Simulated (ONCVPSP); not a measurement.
# An ONCV potential for Zn, from input to tests

Do these settings give a usable potential? It is generated, then checked for transferability, scattering, ghosts and hardness.

Method: ONCVPSP 4.0.1.1 (patched build), PBE, scalar-relativistic.

## (1) The atom and the settings

Typed settings, in words:

```json
{
  "element": "zinc (Zn, Z = 30)",
  "type": "optimised norm-conserving Vanderbilt (ONCV)",
  "frozen core": "[Ne]",
  "valence charge": "20",
  "reference configuration": "3s2 3p6 3d10 4s1 (charge +1)",
  "partial waves": "3s+4s: rc 1.30 bohr, ncon 4, nbas 7, qcut 11.7 1/bohr, 2 projectors; 3p: rc 0.80 bohr, ncon 4, nbas 8, qcut 19.2 1/bohr, 2 projectors, debl 2.6 Ha; 3d: rc 0.80 bohr, ncon 4, nbas 9, qcut 21 1/bohr, local; f scattering state at 0.33 Ha: rc 1.40 bohr, ncon 3, nbas 8, qcut 9.3 1/bohr, 2 projectors, debl 3.9 Ha",
  "local potential": "the d channel",
  "core correction": "not asked for"
}
```

The nodes and maxima of the atom's own shells, from an earlier all-electron run, set the scale for the radii.

All-electron outer shells of the reference configuration (PBE, scalar-relativistic, ld1.x):

| shell | level (eV) | outermost node (bohr) | outermost maximum (bohr) |
| --- | --- | --- | --- |
| 2p | -1013.55 | – | 0.15 |
| 3s | -138.90 | 0.28 | 0.59 |
| 3p | -93.08 | 0.25 | 0.59 |
| 3d | -19.76 | – | 0.57 |
| 4s | -14.00 | 0.84 | 1.99 |
| 4p | -7.78 | 0.91 | 2.55 |

## (2) Generation

The input, Zn.dat:

```
# ATOM AND REFERENCE CONFIGURATION
# atsym  z   nc   nv     iexc    psfile
  Zn 30.00    3    4        4      upf
#
#   n    l    f
    1    0    2.00
    2    0    2.00
    2    1    6.00
    3    0    2.00
    3    1    6.00
    3    2   10.00
    4    0    1.00
#
# PSEUDOPOTENTIAL AND OPTIMIZATION
# lmax
    3
#
#   l,   rc,      ep,       ncon, nbas, qcut
    0    1.30    0.00    4    7   11.70
    1    0.80    0.00    4    8   19.20
    2    0.80    0.00    4    9   21.00
    3    1.40    0.33    3    8    9.30
#
# LOCAL POTENTIAL
# lloc, lpopt,  rc(5),   dvloc0
    2    5    0.80    0.00
#
# VANDERBILT-KLEINMAN-BYLANDER PROJECTORs
# l, nproj, debl
    0    2    2.20
    1    2    2.60
    2    0    1.50
    3    2    3.90
#
# MODEL CORE CHARGE
# icmod, fcfact, rcfact
    0    0.00    0.00
#
# LOG DERIVATIVE ANALYSIS
# epsh1, epsh2, depsh
   -7.00    5.00    0.04
#
# OUTPUT GRID
# rlmax, drl
    6.00    0.01
#
# TEST CONFIGURATIONS
# ncnf
    4
# nvcnf
#   n    l    f
    4
    3    0    2.00
    3    1    6.00
    3    2   10.00
    4    0    2.00
#
    4
    3    0    2.00
    3    1    6.00
    3    2   10.00
    4    0    0.00
#
    4
    3    0    2.00
    3    1    6.00
    3    2    9.00
    4    0    0.00
#
    4
    3    0    2.00
    3    1    6.00
    3    2    8.00
    4    0    0.00
#
```

Run with:

```console
$ oncvpsp.x < Zn.dat > Zn.out
```

The output, Zn.out (without the consistency checks and plot data):

```text
ONCVPSP  (Optimized Norm-Conservinng Vanderbilt PSeudopotential)
scalar-relativistic version 4.0.1.1, modified

#   n    l    f        energy (Ha)
    1    0    2.00    -3.5042135E+02
    2    0    2.00    -4.2917341E+01
    2    1    6.00    -3.7247401E+01
    3    0    2.00    -5.1044980E+00
    3    1    6.00    -3.4208108E+00
    3    2   10.00    -7.2618666E-01
    4    0    1.00    -5.1441851E-01

Reference configufation results
  iterations    28
  all-electron total energy (Ha)   -1.79565534D+03

Begin loop to  construct optimized pseudo wave functions
and semi-local pseudopoentials for all angular momenta

Calculating optimized projector #   1

 for l=   0

    Fraction of norm inside rc  0.977740
    Optimizing pswf for qcut=  11.69 a_B^-1,  ecut=  68.37 Ha
    Residual kinetic energy error=  4.66D-08 Ha

    Energy error per electron        Cutoff
         Ha          eV             Ha
         0.01000     0.27211       14.53
         0.00100     0.02721       35.62
         0.00010     0.00272       45.40
         0.00001     0.00027       53.26

Calculating optimized projector #   2

 for l=   0

    Fraction of norm inside rc  0.075470
    Optimizing pswf for qcut=  11.69 a_B^-1,  ecut=  68.37 Ha
    Residual kinetic energy error=  3.69D-08 Ha

    Energy error per electron        Cutoff
         Ha          eV             Ha
         0.01000     0.27211       10.86
         0.00100     0.02721       31.92
         0.00010     0.00272       44.29
         0.00001     0.00027       53.25

WARNING wellstate: negative energy specified for n= 4 l=  1
WARNING scattering state with energy  0.25000000
WARNING will be used for the first projector

   Wellstate for l =  1  n =  5
     eigenvalue =   0.2500
     asymptotic potential =   0.7500
     half-point radius =  5.9901

Calculating optimized projector #   1

 for l=   1

    Fraction of norm inside rc  0.669487
    Optimizing pswf for qcut=  19.20 a_B^-1,  ecut= 184.36 Ha
    Residual kinetic energy error=  3.57D-08 Ha

    Energy error per electron        Cutoff
         Ha          eV             Ha
         0.01000     0.27211       65.08
         0.00100     0.02721      102.95
         0.00010     0.00272      128.01
         0.00001     0.00027      146.92

Calculating optimized projector #   2

 for l=   1

    Fraction of norm inside rc  0.015608
    Optimizing pswf for qcut=  19.20 a_B^-1,  ecut= 184.36 Ha
    Residual kinetic energy error=  1.55D-09 Ha

    Energy error per electron        Cutoff
         Ha          eV             Ha
         0.01000     0.27211       24.24
         0.00100     0.02721       37.30
         0.00010     0.00272       94.22
         0.00001     0.00027      121.95

Calculating optimized projector #   1

 for l=   2

    Fraction of norm inside rc  0.525117
    Optimizing pswf for qcut=  20.98 a_B^-1,  ecut= 220.10 Ha
    Residual kinetic energy error=  3.12D-07 Ha

    Energy error per electron        Cutoff
         Ha          eV             Ha
         0.01000     0.27211      128.97
         0.00100     0.02721      157.13
         0.00010     0.00272      179.06
         0.00001     0.00027      196.18

   Wellstate for l =  3  n =  4
     eigenvalue =   0.3300
     asymptotic potential =   0.8300
     half-point radius =  5.9746

   Wellstate for l =  3  n =  6
     eigenvalue =   4.2300
     asymptotic potential =   4.7300
     half-point radius =  3.2395

Calculating optimized projector #   1

 for l=   3

    Fraction of norm inside rc  0.001799
    Optimizing pswf for qcut=   9.30 a_B^-1,  ecut=  43.27 Ha
    Residual kinetic energy error=  1.80D-08 Ha

    Energy error per electron        Cutoff
         Ha          eV             Ha
         0.01000     0.27211        1.94
         0.00100     0.02721        5.21
         0.00010     0.00272       14.13
         0.00001     0.00027       24.52

Calculating optimized projector #   2

 for l=   3

    Fraction of norm inside rc  0.117253
    Optimizing pswf for qcut=   9.30 a_B^-1,  ecut=  43.27 Ha
    Residual kinetic energy error=  5.50D-05 Ha

    Energy error per electron        Cutoff
         Ha          eV             Ha
         0.01000     0.27211       24.10
         0.00100     0.02721       33.84
         0.00010     0.00272       41.53
         0.00001     0.00027       82.21

Construct Vanderbilt / Kleinmman-Bylander projectors

B matrix Hermiticity error, ll=   0
   1   2    6.2466E-04

  Orthonormal projector coefficients  3.6769E+01  3.3453E+00

B matrix Hermiticity error, ll=   1
   1   2   -3.4963E-04

  Orthonormal projector coefficients -2.8333E+02  1.7928E+01

B matrix Hermiticity error, ll=   3
   1   2   -1.2516E-05

  Orthonormal projector coefficients -1.9928E+01 -2.2881E+00

Pseudoatom total energy -226.665133

Diagnostic tests using Vanderbilt-Kleinman-Bylander pseudopotentials
  1 or more projectors used as specified by nproj input data

   l    rcore       rmatch      e in        delta e   norm test  slope test

   0   1.3075082   1.3472070  -5.1044980   0.0000070   1.0002509   1.0002187
   0   1.3075082   1.3472070  -0.5144185   0.0000051   1.0000372   1.0000293

   1   0.8005897   0.8248974  -3.4208108   0.0001204   1.0001304   1.0002767
   1   0.8005897   0.8248974   0.2500000   0.0004640   1.0007444   1.0007444

   2   0.8005897   0.8248974  -0.7261867   0.0000131   1.0000070   0.9999997

   3   1.4048184   1.4474718   0.3300000  -0.0000204   1.0000631   1.0000631
   3   1.4048184   1.4474718   4.2300000   0.0001113   1.0004296   1.0004296

 Testing for bound ghosts
   n   l    E NL Schr. Eq   E Basis Diag.   E Cutoff

   1   0       -5.104491       -5.103884    111.62
   2   0       -0.514413       -0.433419    111.62

       1                     -243.752198    471.68  WARNING - GHOST(-)
   2   1       -3.420690       -3.417832    471.68

   4   3       -0.032773        0.744665    194.57

 Testing for highly-localized positive-energy ghosts
       l    <radius>/rc     E Basis Diag.   E Cutoff

       0        0.716025        7.078623    111.62  WARNING - GHOST(+)

       3        0.593450        7.047731    194.57  WARNING - GHOST(+)

Test configuration 0

   n   l     f        eae           eps        diff
   1   0  2.0000 -350.42135238
   2   0  2.0000  -42.91734076
   2   1  6.0000  -37.24740084
   3   0  2.0000   -5.10449800   -5.10449105    6.95D-06
   3   1  6.0000   -3.42081080   -3.42069043    1.20D-04
   3   2 10.0000   -0.72618666   -0.72617359    1.31D-05
   4   0  1.0000   -0.51441851   -0.51441342    5.09D-06

    Total energies and differences
      AE_ref= -1.79565534D+03  AE_tst= -1.79565534D+03  dif=  0.00D+00
      PS_ref= -2.26665133D+02  PS_tst= -2.26665133D+02  dif= -1.42D-13
      PSP excitation error=  1.42D-13

Test configuration 1

   n   l     f        eae           eps        diff
   1   0  2.0000 -350.06445616
   2   0  2.0000  -42.56792348
   2   1  6.0000  -36.89736575
   3   0  2.0000   -4.74920109   -4.74986015   -6.59D-04
   3   1  6.0000   -3.06498485   -3.06506044   -7.56D-05
   3   2 10.0000   -0.37265387   -0.37257196    8.19D-05
   4   0  2.0000   -0.21971926   -0.21974327   -2.40D-05

    Total energies and differences
      AE_ref= -1.79565534D+03  AE_tst= -1.79601874D+03  dif= -3.63D-01
      PS_ref= -2.26665133D+02  PS_tst= -2.27028587D+02  dif= -3.63D-01
      PSP excitation error=  5.27D-05

Test configuration 2

   n   l     f        eae           eps        diff
   1   0  2.0000 -350.83756540
   2   0  2.0000  -43.32207430
   2   1  6.0000  -37.65307431
   3   0  2.0000   -5.51656336   -5.51563754    9.26D-04
   3   1  6.0000   -3.83325218   -3.83283316    4.19D-04
   3   2 10.0000   -1.13393886   -1.13402787   -8.90D-05

    Total energies and differences
      AE_ref= -1.79565534D+03  AE_tst= -1.79497759D+03  dif=  6.78D-01
      PS_ref= -2.26665133D+02  PS_tst= -2.25987359D+02  dif=  6.78D-01
      PSP excitation error= -2.21D-05

Test configuration 3

   n   l     f        eae           eps        diff
   1   0  2.0000 -351.62881192
   2   0  2.0000  -44.13272502
   2   1  6.0000  -38.46184034
   3   0  2.0000   -6.28704514   -6.29002751   -2.98D-03
   3   1  6.0000   -4.59603184   -4.59670456   -6.73D-04
   3   2  9.0000   -1.86385530   -1.86424060   -3.85D-04

    Total energies and differences
      AE_ref= -1.79565534D+03  AE_tst= -1.79348800D+03  dif=  2.17D+00
      PS_ref= -2.26665133D+02  PS_tst= -2.24497403D+02  dif=  2.17D+00
      PSP excitation error= -3.90D-04

Test configuration 4

   n   l     f        eae           eps        diff
   1   0  2.0000 -352.54641119
   2   0  2.0000  -45.07578734
   2   1  6.0000  -39.40284490
   3   0  2.0000   -7.15814426   -7.16789568   -9.75D-03
   3   1  6.0000   -5.45753947   -5.45950217   -1.96D-03
   3   2  8.0000   -2.69551654   -2.69589585   -3.79D-04

    Total energies and differences
      AE_ref= -1.79565534D+03  AE_tst= -1.79121638D+03  dif=  4.44D+00
      PS_ref= -2.26665133D+02  PS_tst= -2.22225145D+02  dif=  4.44D+00
      PSP excitation error= -1.02D-03
```

It took 3.1 s on 1 thread of Intel Xeon 6975P-C, shared host.

The projector energies used in the p channel were -3.421, 0.250 Ha; the program set a typed value aside.

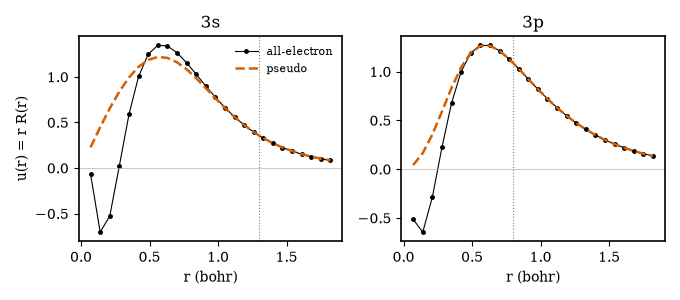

All-electron and pseudo partial waves (3s, 3p), with the matching radii dotted. The curves join 26 sampled radii, too few to resolve the innermost nodes.

## (3) Transferability, from the output's test configurations

The tests as a table, with energies relative to 3s2 3p6 3d10 4s1.

```csv
valence configuration,charge,ΔE all-electron (eV),error AE − PS (meV)
3s2 3p6 3d10 4s2,0,-9.889,+1.4
3s2 3p6 3d10 4s0,+2,18.443,-0.6
3s2 3p6 3d9 4s0,+3,58.976,-11
3s2 3p6 3d8 4s0,+4,120.790,-28
```

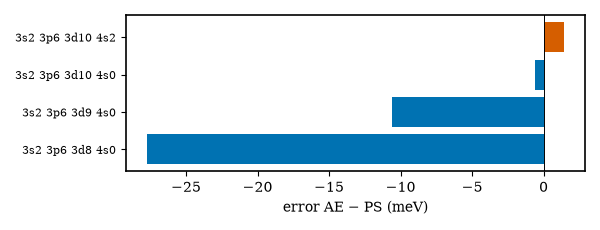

Error of the potential in each test configuration.

## (4) Logarithmic derivatives

Taken from the files of the generation run. The phase is arctan(r·R′/R) of the radial function R, unwrapped, with energies in Ha. A pole is an energy at which the radial function vanishes at the test radius. The pseudo phase is shifted by a multiple of π to meet the all-electron one at the reference energy. Levels narrower than the energy grid can be missing from the poles. The last column is the largest difference on the grid between −0.5 and +0.5 Ha.

```tsv
channel	radius (bohr)	reference (Ha)	poles AE	poles PS	window around the reference with phases within 0.05 rad (Ha)	largest difference near zero (rad)
s	1.32	-0.51	-4.79	-4.79	the whole range	0.001
p	0.81	-3.42	2.03	2.03	the whole range	0.000
d	0.81	-0.73	3.55	3.74	the whole range	0.002
f	1.42	0.33	none	none	the whole range	0.000
```

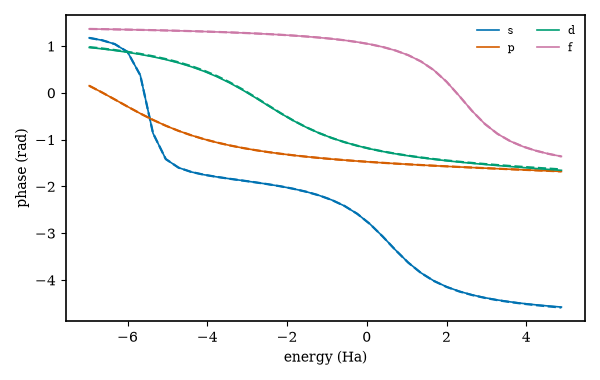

Phases by channel: all-electron solid, pseudo dashed.

## (5) Plane-wave cutoff and ghosts

From the same output: the cutoffs (Ha) at which the residual kinetic energy of the hardest occupied pseudo-wave falls to 1 and 0.1 mHa per electron are 157 Ha and 179 Ha.

The program's own ghost test: GHOST(-) flagged for p at -6632.8 eV; GHOST(+) flagged for s at 192.6 eV, f at 191.8 eV.

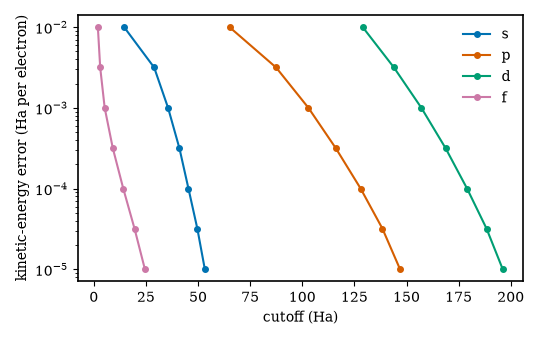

Convergence profile of the first projector's wave in each channel.

## (6) Results

| quantity | value |
| --- | --- |
| cutoffs for 1 and 0.1 mHa per electron, occupied waves | 157 Ha and 179 Ha |
| bound ghosts | p at -6632.84 eV |
| GHOST(+) flags | s at 193 eV, f at 192 eV |
| largest test error (AE − PS) | -28 meV, for 3s2 3p6 3d8 4s0 |
| largest phase difference near zero energy, channels read | 0.002 rad |
| projector energies reset by the program | p: -3.421, 0.250 Ha |

**Reading.** A bound ghost (p) makes it unfit for use: electrons can fall into a state that the atom doesn't have. By total energies transferability is fair: the largest error is 28 meV on 120.8 eV, for 3s2 3p6 3d8 4s0. That test lies far up in energy; among those under 40 eV, nearer to bonding, the largest error is 1.4 meV. By its cutoff, 157 Ha for the looser tolerance, it is very hard. At the looser tolerance the 3d wave is the slowest; 3p needs 103 Ha. Near zero energy the phases of the channels with partial waves agree within 0.002 rad. The program also flags highly localised states, GHOST(+) (s, f).
